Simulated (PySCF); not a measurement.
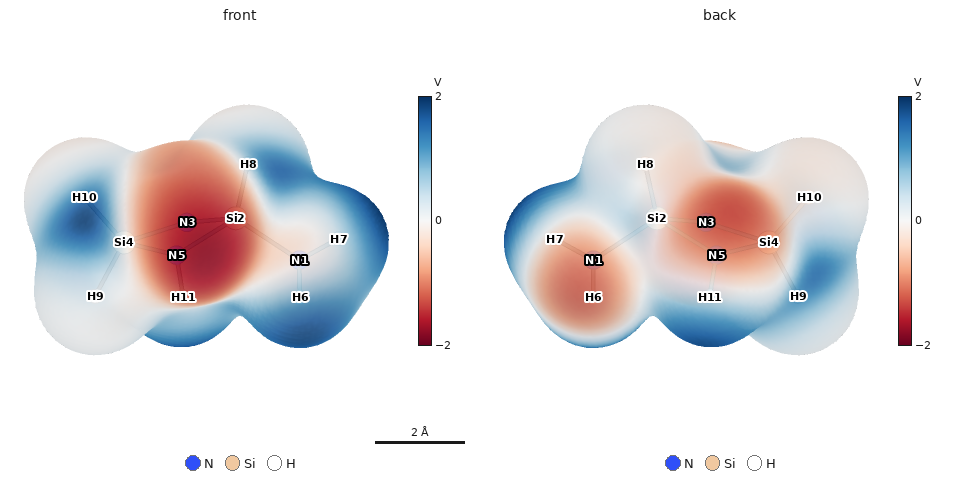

*H6N3Si2 (doublet). The electrostatic potential painted on the density surface at 0.002 e/bohr³, seen from the front and from behind; the colour scale runs from red (negative) to blue (positive).*

Geometry: GFN2-xTB.

Computed with PySCF 2.14.0, density-fitted response routines, UKS B3LYP, pcH-1 on H N Si, non-relativistic, mean-field spin-orbit, GIAO.

Input

```
{"job": {"kind": "epr", "basis": "pcH-1"}, "charge": 0, "multiplicity": 2}
N      2.115339     0.174792     0.123526
Si     0.495168     0.290487     0.675207
N     -0.482381    -1.125757     0.709542
Si    -1.788862    -0.582955    -0.261986
N     -0.641106     0.727469    -0.628075
H      2.355300    -0.573714    -0.506299
H      2.853553     0.317680     0.789826
H      0.418057     1.321291     1.691743
H     -2.099365    -1.418362    -1.413887
H     -2.939116     0.055572     0.358832
H     -0.281164     0.816167    -1.564393
```

Run with:

```sh
OMP_NUM_THREADS=1 python probes_run.py task.json out
```

Question: Where is the surface potential most negative and most positive?

Answer: The most negative region (about −1.7 V, or −39 kcal/mol for a unit charge) lies over N3, the most positive (about +1.9 V, or +44 kcal/mol for a unit charge) over Si4, H6 and H7. N3 is a likely acceptor of a hydrogen bond.

Time and hardware: the PySCF run behind this (11 atoms in its input) needed 43 s of wall time on one thread of Arm Neoverse V1, with a peak memory of 0.7 GiB. The host was shared with other jobs.
